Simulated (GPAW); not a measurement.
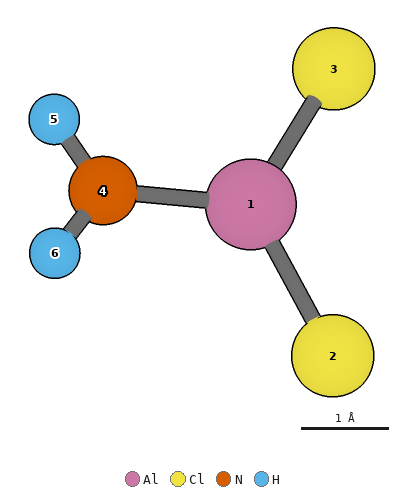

*The input geometry (ball-and-stick view, seen at a tilt; atoms are numbered from 1 in the order of the input). Sticks mark near contacts.*

## Property calculation of AlNH₂Cl₂

System: AlNH₂Cl₂ (AlCl2(NH2)).
Method: RPBE/real-space grid, RKS, scalar-relativistic datasets (GPAW 26.7.0).

The geometry comes from this level: GFN2-xTB.

**Input (alcl2h2n_sp.py)**
```python
import numpy as np
from ase.io import read
from ase.units import Debye
from gpaw import GPAW

# Geometry
system = read('alcl2h2n.xyz')
system.center(vacuum=4.5)

# Ground state
gpaw_calc = GPAW(mode='fd', maxiter=65, h=0.2, nbands=11, xc='RPBE', txt='-')
system.calc = gpaw_calc

energy = system.get_potential_energy()
print(f'Energy: {energy:.5f} eV')
forces = system.get_forces()
print('Forces (eV/Ang)')
for symbol, f in zip(system.symbols, forces):
    print(f'{symbol:2} {f[0]:9.4f} {f[1]:9.4f} {f[2]:9.4f}')
dipole = system.get_dipole_moment() / Debye
print(f'Dipole = {np.linalg.norm(dipole):.3f} D')
homo, lumo = gpaw_calc.get_homo_lumo()
print(f'HOMO                    {homo:.3f} eV')
print(f'LUMO                    {lumo:.3f} eV')
print(f'Gap                     {lumo - homo:.3f} eV')
```

**File alcl2h2n.xyz**
```
6

Al     0.371300     0.654110     0.005550
Cl     2.377220     0.641560     0.301140
Cl    -0.647950     2.385000    -0.268820
N     -0.509120    -0.887100    -0.010840
H     -1.504150    -0.997760    -0.142990
H     -0.087300    -1.795820     0.115960
```

Run as:
```bash
python3 -u alcl2h2n_sp.py | tee alcl2h2n_sp.out
```

**Output**
```
__  _  _
 | _ |_)|_||  |
 |__||  | ||/\| - 26.7.0

units:  Angstrom and eV
cores:  1
OpenMP: False

Versions:
  Python: 3.12.14
  ASE:    3.29.0
  Numpy:  2.5.5
  Scipy:  1.18.1
  Libxc:  7.0.0

        _gpaw.cpython-312-aarch64-linux-gnu.so

Input parameters:
  mode=FD(),
  h=0.2,
  maxiter=65,
  nbands=11,
  xc=XC(name='RPBE')
ValueError: Too few bands!  Electrons: 24.0, bands: 11
```

**What the run reported**

| quantity | value |
| --- | --- |
| outcome | refused by the program |
| hardware | 1 thread of Arm Neoverse V2, 24 GiB of memory available, shared host |

Some settings of this run were drawn to be unusual or wrong (nbands set to 11). The program refused the input.

The GPAW run behind this (6 atoms in its input) lasted 0.62 s of wall time on one thread of Arm Neoverse V2. The machine was shared, so the time is rough.
